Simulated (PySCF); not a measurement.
| atom | x (Å) | y (Å) | z (Å) |
| --- | --- | --- | --- |
| C | 2.3191 | -1.1228 | 0.0569 |
| O | 1.0087 | -1.0376 | -0.4796 |
| P | 0.0016 | 0.0039 | 0.1858 |
| O | 0.0610 | 0.1005 | 1.6471 |
| O | -1.4054 | -0.4358 | -0.4216 |
| C | -2.1290 | -1.4502 | 0.2562 |
| O | 0.3163 | 1.3502 | -0.6086 |
| C | -0.2000 | 2.5605 | -0.0785 |
| H | 2.9644 | -0.3755 | -0.4070 |
| H | 2.2956 | -0.9617 | 1.1362 |
| H | 2.6894 | -2.1232 | -0.1664 |
| H | -1.8053 | -2.4349 | -0.0842 |
| H | -3.1821 | -1.3029 | 0.0172 |
| H | -1.9717 | -1.3694 | 1.3333 |
| H | -0.2014 | 2.5224 | 1.0123 |
| H | 0.4491 | 3.3637 | -0.4264 |
| H | -1.2173 | 2.7250 | -0.4364 |

Geometry: GFN2-xTB.

Level of theory: PBE0/pcSseg-1, SCF density, gas phase, non-relativistic (PySCF).

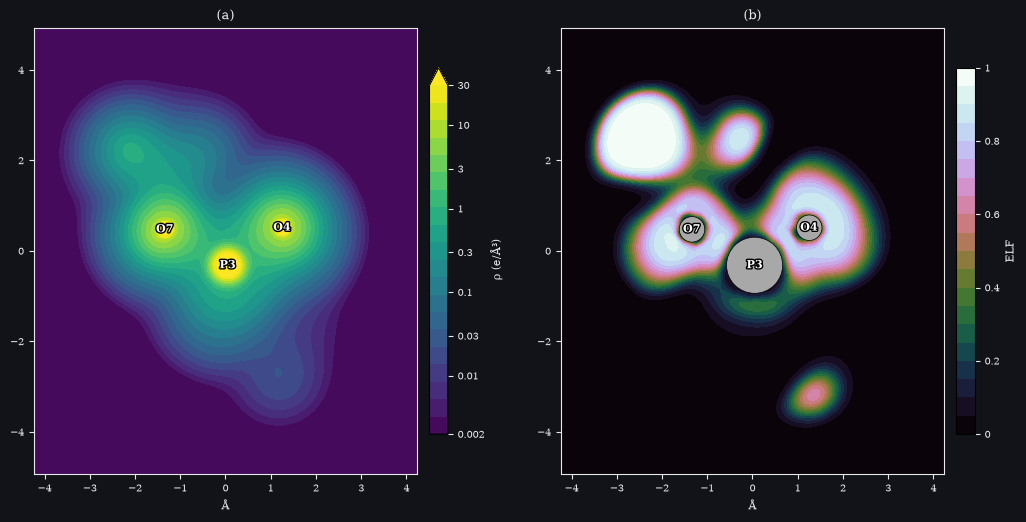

C$_{3}$H$_{9}$O$_{4}$P (trimethyl phosphate). (a) electron density; (b) ELF on the plane of atoms O4, P3 and O7. Grey discs cover the atomic cores in the ELF map.

### What does the map show?

The plane passes through P and O nuclei.
P–O (1.47 Å): the density is about 1.9 e/Å³ at the midpoint; the ELF peaks at about 0.80 between the atoms (a polar covalent bond).
P–O (1.59 Å): ρ is about 1.5 e/Å³ halfway; the ELF peaks at about 0.85 between the atoms, as expected for a polar covalent bond.
The ELF also peaks beside O7 and O4, away from the bonds: lone-pair regions.

Time and hardware: the PBE0/pcSseg-1 NMR shielding run behind this (17 atoms in its input) took 46 s on one thread (processor not recorded).
